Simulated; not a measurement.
CFS$_{2}$ (charge +1)

Input file:

```
crystal:
  periodic: [false, false, false]
  atoms:
    - {symbol: C, position_ang: [-0.101738, 0.129393, 0.632265]}
    - {symbol: F, position_ang: [2.215880, -0.261477, -0.132417]}
    - {symbol: S, position_ang: [-1.199689, 1.163853, 0.682304]}
    - {symbol: S, position_ang: [1.047486, -1.046050, 0.613998]}
basis:
  gaussian:
    orbitals: def2-TZVPD
total_charge: 1
hamiltonian:
  xc: {name: PBE0}
output:
  forces: true
  orbitals: {seedname: orbitals}
```

Run with:

```sh
dft run input.yaml --threads 1 --pin off --max-ram 2610MiB --events-out events.jsonl --progress --plain --runs-dir runs
```

Geometry: PBE0-D3(BJ)/def2-SVP.

All numbers below come from an electronic-structure code, isolated molecule in a Gaussian basis; Kohn-Sham density functional theory, functional PBE0.

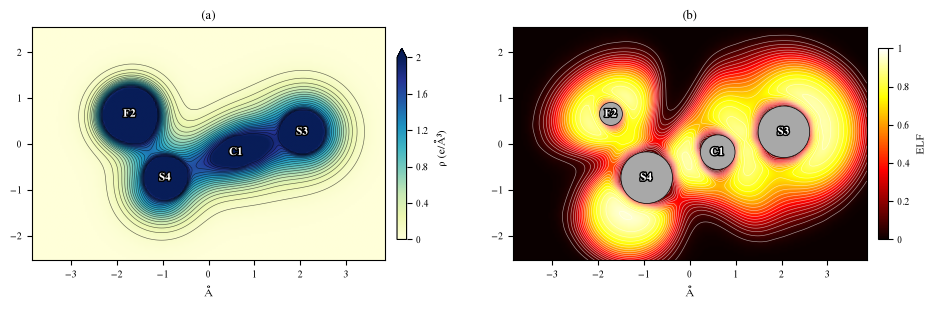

Figure 1. (a) total electron density; (b) electron localisation function on the molecular plane. Grey discs cover the atomic cores in the ELF map.

> Describe what can be read from this map.

- The section cuts through C, F and S sites.
- C–S (1.51 Å): ρ is about 2 e/Å³ halfway; the ELF peaks at about 0.85 between the atoms: localised, covalent bonding.
- S–F (1.59 Å): ρ is about 1.5 e/Å³ halfway; the ELF peaks at about 0.75 between the atoms (a shared but strongly polarised pair).
- C–S (1.64 Å): ρ at the midpoint is about 1.6 e/Å³; the ELF peaks at about 0.90 between the atoms: a covalent bond.
- The ELF also peaks beside S4, F2 and S3, away from the bonds: lone-pair regions.

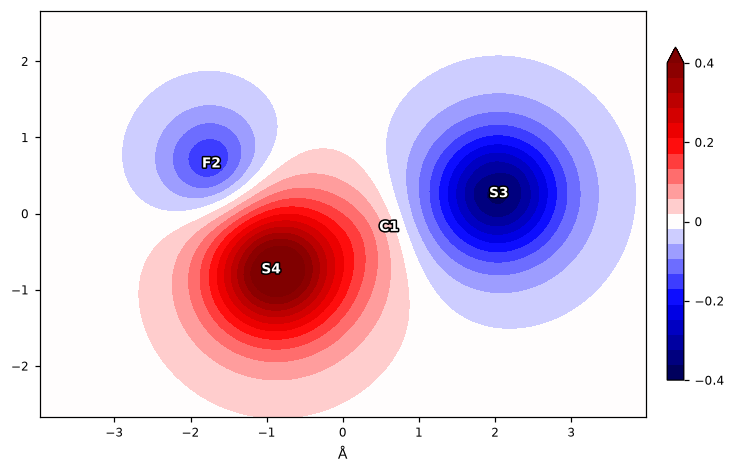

Figure 2. The HOMO on a plane 0.8 Å above the molecular plane (values in Å⁻³ᐟ²; the overall sign is arbitrary).

> Describe this orbital and give its energy.

It lies mainly on S4 (about 50 %), S3 (about 30 %), F2 (about 10 %) and C1 (about 10 %); it changes sign across the molecular plane (π type). Its energy is −14.36 eV.

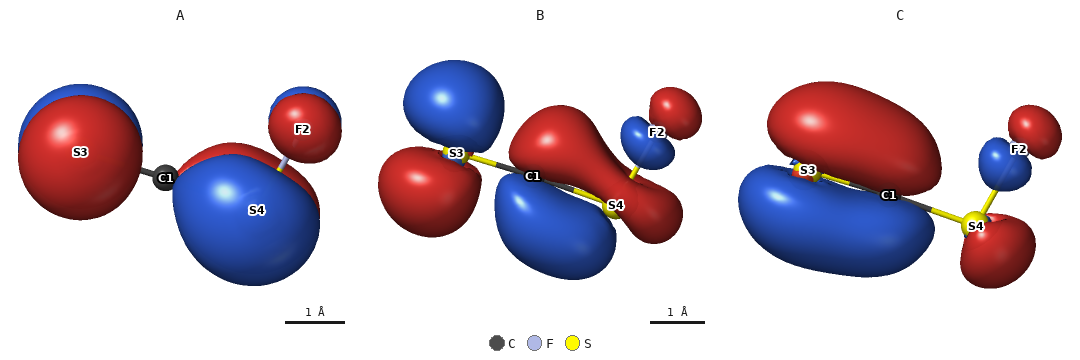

Figure 3. Three frontier orbitals at ±0.1 Å⁻³ᐟ² (red and blue are the two phases), in no order.

> Order the three orbitals by energy and name them.

C is the HOMO−1 (−17.06 eV). By Hirshfeld shares it lies mainly on S3 (about 55 %), C1 (about 35 %) and S4 (about 10 %); it is symmetric in the molecular plane (an in-plane orbital: σ, lone-pair or in-plane π type). A is the HOMO (−14.36 eV). It lies mainly on S4 (about 50 %), S3 (about 30 %), F2 (about 10 %) and C1 (about 10 %); it changes sign across the molecular plane (π type). B is the LUMO (−10.51 eV). It lies mainly on S3 (about 45 %), C1 (about 25 %), S4 (about 20 %) and F2 (about 10 %); it is symmetric in the molecular plane (an in-plane orbital: σ, lone-pair or in-plane π type).

> What is the HOMO–LUMO gap?

3.85 eV between the orbital energies.

Run time: the run behind this (4 atoms in its input) took 2.9 s (wall time) on one thread of Intel Xeon 6975P-C (Granite Rapids). The host was shared with other jobs. The program was a development build.
